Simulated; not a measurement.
A series of calculations on BNH5Cl

### Relaxation

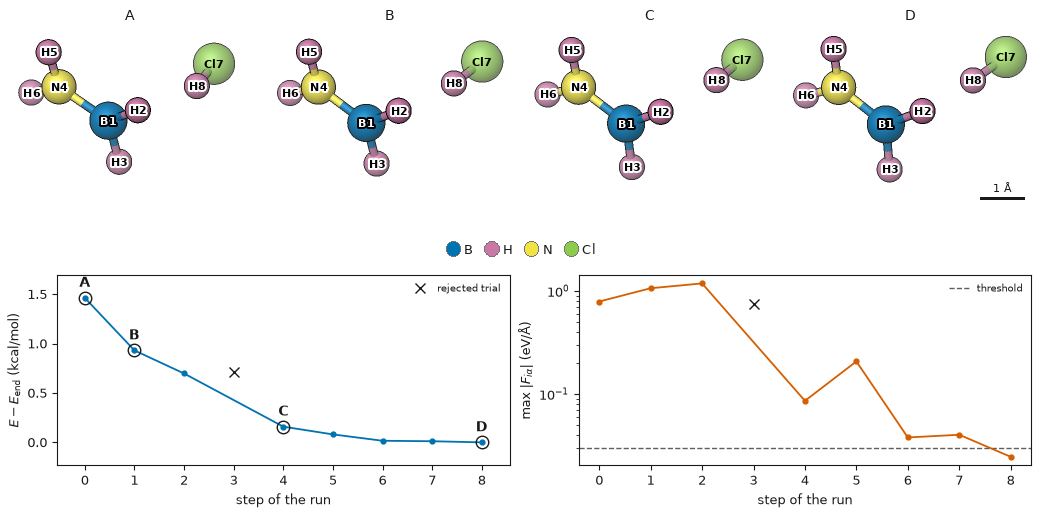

Frames of a relaxation of BNH₅Cl, marked on the history of the run. Style: ball-and-stick. Shown face on.

The run was meant to prepare an end point of a later path (reaction) calculation, from a guessed geometry; whether the relaxed structure still is that end point isn't judged here.

Theory: RKS PBE-D4/def2-SVP. Settings: no spin polarisation; force threshold 0.03 eV/Å; at most 50 steps.

> Describe the path.

Over 7 accepted moves (8 points after the start) the energy falls by 1.46 kcal/mol. The largest force component goes from 0.79 to 0.025 eV/Å. The line search rejected the trial step at point 3 of the run, counted from 0. The atom that moves furthest after the best rigid fit is Cl7 (0.35 Å). Largest moves by element: Cl 0.35 Å, H 0.29 Å, B 0.11 Å, N 0.02 Å. Near-neighbour distances that change, for instance: Cl7–H8 1.339 → 1.310 Å, B1–H2 1.205 → 1.225 Å. From step 0 to 1: Cl7 moves most (0.20 Å), energy −0.53 kcal/mol. From step 1 to 4: H3 moves most (0.14 Å), energy −0.77 kcal/mol. From step 4 to 8: Cl7 moves most (0.14 Å), energy −0.16 kcal/mol.

```csv
step,"E − E(0), kcal/mol","largest force component, eV/Å",note
0,0.00,0.7908,
1,-0.53,1.0645,
2,-0.77,1.1850,
3,-0.75,0.7529,rejected
4,-1.30,0.0862,
5,-1.38,0.2077,
6,-1.45,0.0380,
7,-1.45,0.0404,
8,-1.46,0.0247,
```

### Relaxation

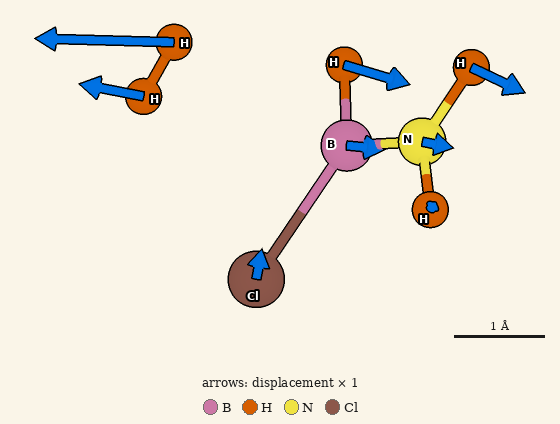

A relaxation of BNH$_{5}$Cl. The starting structure is drawn; blue arrows show the displacements, at their true length. The two geometries are superimposed by the best rigid fit.

A ball-and-stick model, seen at a tilt.

The run was meant to prepare an end point of a later path (reaction) calculation, from a guessed geometry; whether the relaxed structure still is that end point isn't judged here.

Level of theory: RKS PBE-D4/def2-SVP.

Input
```yaml
crystal:
  periodic: [false, false, false]
  atoms:
    - { symbol: B, position_ang: [-0.096394, 0.512906, -0.395138] }
    - { symbol: H, position_ang: [-0.149669, -0.10085, 1.923384] }
    - { symbol: H, position_ang: [0.861735, -0.22661, -0.37895] }
    - { symbol: "N", position_ang: [-1.34473, 0.072994, -0.834883] }
    - { symbol: H, position_ang: [-1.508952, -0.907603, -1.068894] }
    - { symbol: H, position_ang: [-2.16528, 0.675729, -0.913134] }
    - { symbol: Cl, position_ang: [0.116264, 2.274245, 0.070777] }
    - { symbol: H, position_ang: [-0.013174, 0.600189, 2.026539] }
basis:
  gaussian: { orbitals: def2-SVP }
hamiltonian:
  xc: pbe
  dispersion: d4
relax:
  f_tol: 0.03
  max_steps: 50
```

Launched with:
```bash
dft run input.yaml --threads 1 --pin off --max-ram 2048MiB --backend cpu --events-out ev --progress --plain --runs-dir out
```

**Atoms of which element are displaced furthest, and by how much?**

Hydrogen: up to 1.59 Å, against 0.46 Å for boron.

**What did the optimiser do to the structure, and how much energy did it gain?**

Over 22 accepted moves (27 points after the start) the energy falls by 0.217 eV. The largest force component goes from 1.9 to 0.01 eV/Å. The line search rejected the trial steps at points 4, 7, 11, 20, 25 of the run, counted from 0. The forces were under the threshold at step 8 (counted from 0), but the run went on from there. The largest move after the best rigid fit is that of H2, 1.59 Å. Largest moves by element: H 1.59 Å, B 0.46 Å, N 0.37 Å, Cl 0.36 Å. Among the contacts that change: B1–Cl7 1.834 → 1.784 Å, H2–H8 0.722 → 0.770 Å.

Limits of the set-up: the start holds two separate molecules, 2.4 Å apart at their closest, whose relative position is a soft coordinate.

### Path

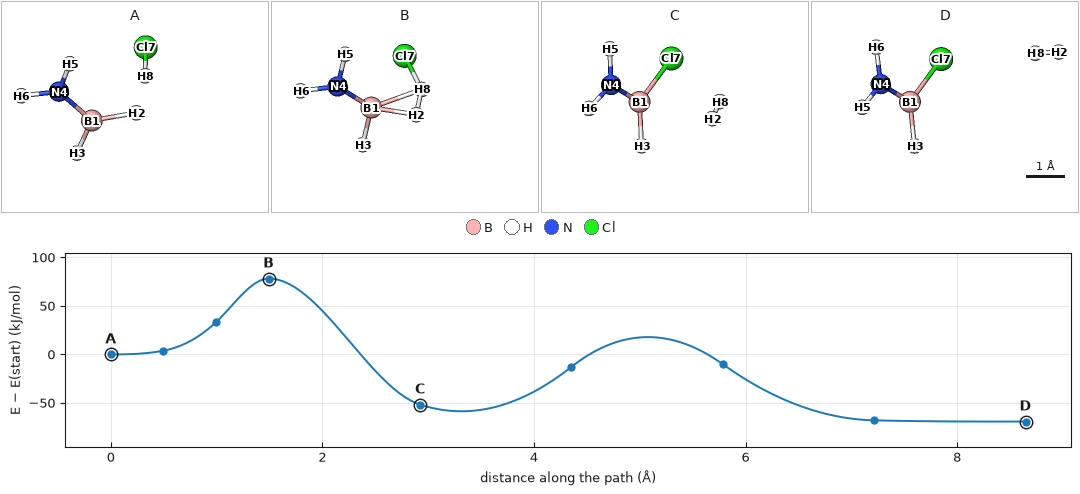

A nudged-elastic-band calculation for BNH5Cl. Images are numbered from 0 (start) to 8 (end). Frames A to D are images 0, 3, 4, 8. The picture is a ball-and-stick view, seen from a free direction.

Method: RKS PBE-D4/def2-SVP. Run with 7 movable images; climbing image; force threshold 0.03 eV/Å; iteration limit 60; starting path through a guess of the saddle point.

Read off the barrier and say what moves.

Answer. The energy climbs by 78.3 kJ/mol to image 3 and then falls by 147.5 kJ/mol, so the end point sits at −69.2 kJ/mol. The profile has 2 maxima (images 3, 6) with a dip at image 4 (−51.7 kJ/mol), so the process runs in steps. The path has more than one stage, and so few images may leave a stage unresolved. Breaking: B1–H2 (1.22 → 1.36 at the top → 4.31 Å), Cl7–H8 (1.31 → 1.68 at the top → 2.95 Å). Forming: B1–Cl7 (3.37 → 2.19 at the top → 1.78 Å), H2–H8 (1.73 → 0.98 at the top → 0.77 Å). The band converged in 47 iterations. The largest component of the band force went from 11 to 0.028 eV/Å. The climbing image converged on the top of the path. Its vibrational analysis gives one imaginary mode (663i cm⁻¹), as a transition state must have.

The run took 9.1 min on 1 thread of Arm Neoverse V1, with other jobs on the host, peak memory 0.13 GiB.
